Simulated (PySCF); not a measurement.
C7H6N2Se: NMR shielding calculation

System: C7H6N2Se, SMILES C#Cc1n[se]nc1C1CC1.
Method: GIAO PBE0/pcSseg-1 NMR shielding, non-relativistic, IEF-PCM cyclohexane (PySCF 2.14.0).

The geometry comes from this level: PBE0-D3(BJ)/def2-SVP. It belongs to a series of runs on one base structure; here: solvent cyclohexane. Figures and captions count atoms from 1; the log counts them from 0 in places.

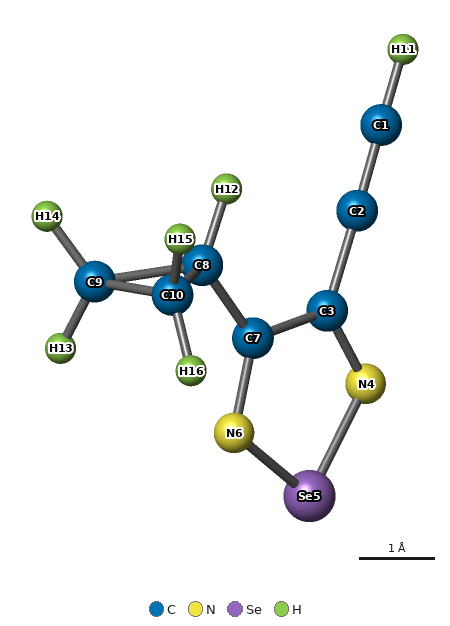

**Figure 1.** The structure (ball-and-stick view, seen at a tilt; atoms are numbered from 1 in the order of the input). Bond lengths as drawn: C–C 1.21 to 1.51 Å, C–H 1.07 to 1.09 Å, C–N 1.31 Å and N–Se 1.79 to 1.80 Å.

The input
```
{"job": {"kind": "nmr", "xc": "PBE0", "basis": "pcSseg-1", "solvent": "cyclohexane", "pop": false}, "charge": 0, "multiplicity": 1}
C      0.661782     2.804478     1.716865
C      1.060691     1.716911     1.358395
C      1.496611     0.430673     0.918971
N      2.686904    -0.021761     1.235090
Se     2.856672    -1.642369     0.503346
N      1.212899    -1.592265    -0.216136
C      0.662943    -0.451449     0.099787
C     -0.696881    -0.093813    -0.347853
C     -1.158271    -0.533425    -1.716830
C     -1.729076    -1.182808    -0.506429
H      0.322762     3.772018     2.039221
H     -1.038893     0.880167     0.009199
H     -0.434661    -1.104814    -2.303918
H     -1.776868     0.165763    -2.284915
H     -2.755224    -0.947999    -0.213063
H     -1.392786    -2.195806    -0.270845
```

The first line tells a small driver script what to run in PySCF; the rest is the geometry in Å.

Hardware: 1 CPU thread, shared host.

Command:
```bash
OMP_NUM_THREADS=1 python <driver script> task.json out
```

What the program printed
```
coarse grid: 68664 points
cycle   1  E = -2780.1919159119  dE =  8.361e-01  |g| = 8.442e-01  |ddm| = 4.413e+00
cycle   2  E = -2780.1583375728  dE =  3.358e-02  |g| = 8.072e-01  |ddm| = 1.309e+00
cycle   3  E = -2780.2548863110  dE = -9.655e-02  |g| = 1.884e-01  |ddm| = 8.819e-01
cycle   4  E = -2780.2609073293  dE = -6.021e-03  |g| = 8.619e-02  |ddm| = 2.212e-01
cycle   5  E = -2780.2624596182  dE = -1.552e-03  |g| = 2.416e-02  |ddm| = 8.445e-02
cycle   6  E = -2780.2625933911  dE = -1.338e-04  |g| = 8.163e-03  |ddm| = 2.956e-02
cycle   7  E = -2780.2626093529  dE = -1.596e-05  |g| = 2.165e-03  |ddm| = 9.126e-03
cycle   8  E = -2780.2626103418  dE = -9.889e-07  |g| = 1.022e-03  |ddm| = 3.159e-03
final grid: 145752 points
cycle   9  E = -2780.2626652370  dE =  6.446e-07  |g| = 1.989e-03  |ddm| = 4.867e-03
cycle  10  E = -2780.2626620040  dE =  3.233e-06  |g| = 4.165e-03  |ddm| = 6.060e-03
cycle  11  E = -2780.2626661790  dE = -4.175e-06  |g| = 2.934e-04  |ddm| = 4.067e-03
cycle  12  E = -2780.2626661985  dE = -1.950e-08  |g| = 4.287e-05  |ddm| = 2.635e-04
cycle  13  E = -2780.2626661989  dE = -4.366e-10  |g| = 1.265e-05  |ddm| = 5.459e-05
```

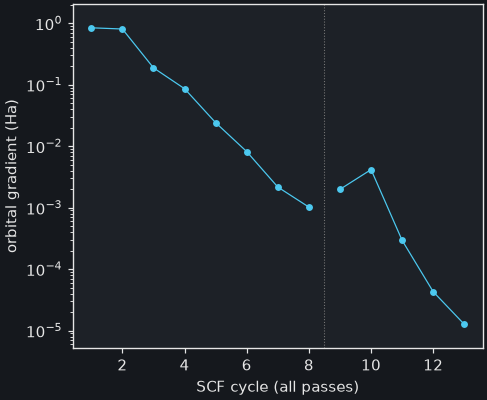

**Figure 2.** Convergence of the self-consistent field: orbital gradient against the SCF cycle. The dotted line marks the change from a coarse to the final integration grid. The first 8 cycles use a coarse grid, the final grid takes over at cycle 9, and the field converges after 13 cycles in all.

```
converged SCF energy = -2780.2626661989

GIAO shielding tensors (ppm)
atom      isotropic    diamagn.    paramagn.     s11        s22        s33       span
  0 C       95.798     260.612    -164.814     24.335     44.879    218.179    193.844
  1 C      103.532     247.266    -143.735      8.012     10.244    292.339    284.327
  2 C       36.161     251.771    -215.610    -36.205     50.630     94.058    130.263
  3 N     -168.610     325.938    -494.548   -467.326   -228.052    189.548    656.874
  4 Se     312.123    2996.198   -2684.075   -114.256    368.255    682.370    796.626
  5 N     -124.658     327.045    -451.703   -383.795   -179.172    188.992    572.787
  6 C        7.395     250.594    -243.199    -59.933    -13.456     95.575    155.508
  7 C      169.668     244.579     -74.911    130.718    160.556    217.731     87.013
  8 C      168.127     252.695     -84.568    132.869    170.670    200.842     67.973
  9 C      168.739     252.840     -84.101    134.466    170.670    201.082     66.616
 10 H       27.753      32.896      -5.143     23.017     24.051     36.191     13.174
 11 H       28.527      31.030      -2.503     20.089     28.059     37.434     17.345
 12 H       30.013      30.586      -0.574     23.842     28.521     37.675     13.833
 13 H       30.002      29.725       0.277     24.057     25.921     40.027     15.970
 14 H       29.992      29.696       0.296     24.028     25.924     40.023     15.995
 15 H       29.911      30.593      -0.682     23.638     28.408     37.687     14.050
```

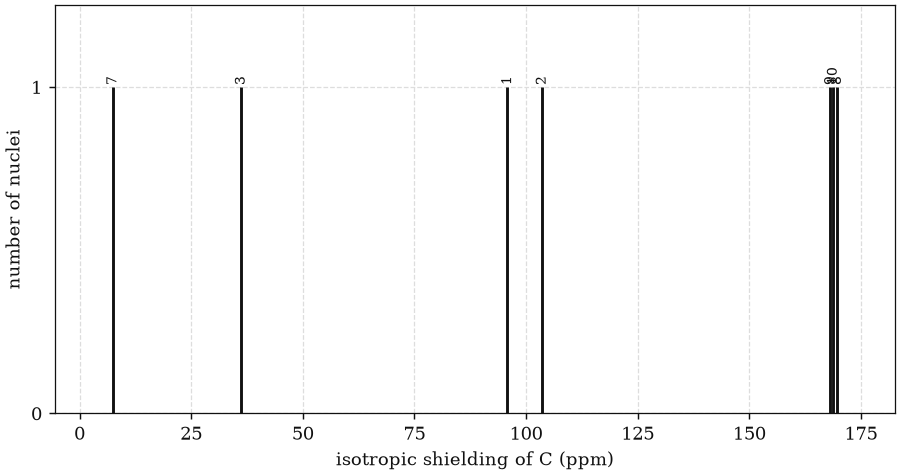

**Figure 3.** Isotropic shieldings of the carbon nuclei in this fixed geometry, labelled by atom number; shielding grows to the right, so chemical shift grows to the left. The least shielded is C7 (7.4 ppm), the most shielded C8 (169.7 ppm).

Results in brief

| quantity | value |
| --- | --- |
| outcome | converged |
| total energy | −2780.262666 hartree |
| HOMO | −6.99 eV |
| LUMO | −2.04 eV |
| dipole moment | 2.07 D |
| isotropic shielding, C | 7.4 to 169.7 ppm |
| isotropic shielding, N | −168.6 to −124.7 ppm |
| isotropic shielding, Se | 312.1 ppm |
| isotropic shielding, H | 27.8 to 30.0 ppm |
| wall time | 52 s |
| peak memory | 1.3 GiB |

Remarks

Spin–orbit coupling is left out, which matters for the heavy atoms.

Hardware used: one thread of Arm Neoverse V1. The machine was shared with other jobs.
